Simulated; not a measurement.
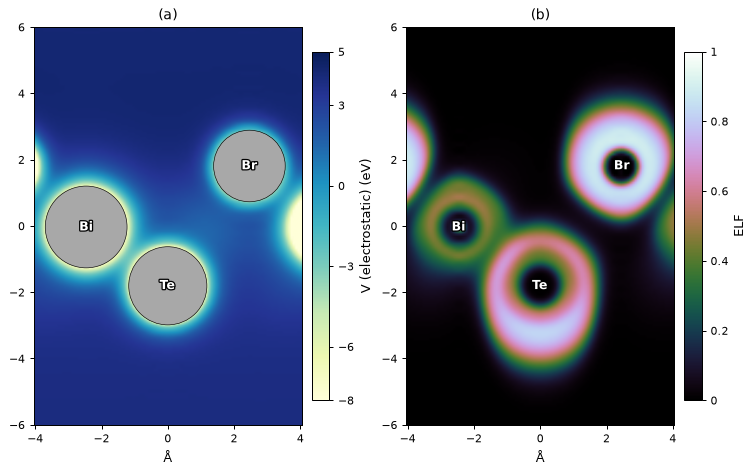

Figure. BiTeBr (slab). (a) electrostatic potential (local pseudopotential plus Hartree) felt by an electron; (b) ELF on the (110) plane of the calculation cell, a cut from vacuum to vacuum. Grey discs cover the atomic cores in the potential map.

Theory: DFT r2SCAN, scalar-relativistic, plane waves, PAW.

In a PAW calculation such maps are meaningful between the atoms, not at the nuclei.

```
Te Bi Br
1.0
     4.26600    0.00000    0.00000
    -2.13300    3.69446    0.00000
     0.00000    0.00000   19.60000
Te Bi Br
1 1 1
Direct
  0.33333 0.66667 0.40697
  0.00000 0.00000 0.49755
  0.66667 0.33333 0.59140
```

**What do the fields say about this system?**

The plane passes through Te, Bi and Br nuclei.
Bi–Te (3.04 Å): the ELF peaks at about 0.70 in the valence shell of Te, 1.3 Å from its nucleus, and drops to about 0.35 between the two atoms.
The ELF also peaks beside Te and Br, away from the bonds: lone-pair regions.
The features right at Bi lie inside the PAW spheres, where the map follows smoothed inner orbitals and isn't to be read closely.
Outside the cores the potential energy rises away from the atoms and is highest in the vacuum; its zero is arbitrary.

**Metal or insulator at this level of theory?**

It is gapped, with a Kohn–Sham gap of 2.1 eV on the k-point mesh, an upper bound to the gap of this method.

Time and hardware: the r2SCAN single point behind this (3 atoms in its input) took 10 s (wall time) on 2 threads of Intel Xeon 6975P-C (Granite Rapids), with a peak memory of 1 GiB. The command was `dft run input.yaml --threads 2 --pin off --max-ram 6144MiB --backend cpu --events-out ev --progress --plain --runs-dir out`. The host was shared with other jobs. The program was a development build.
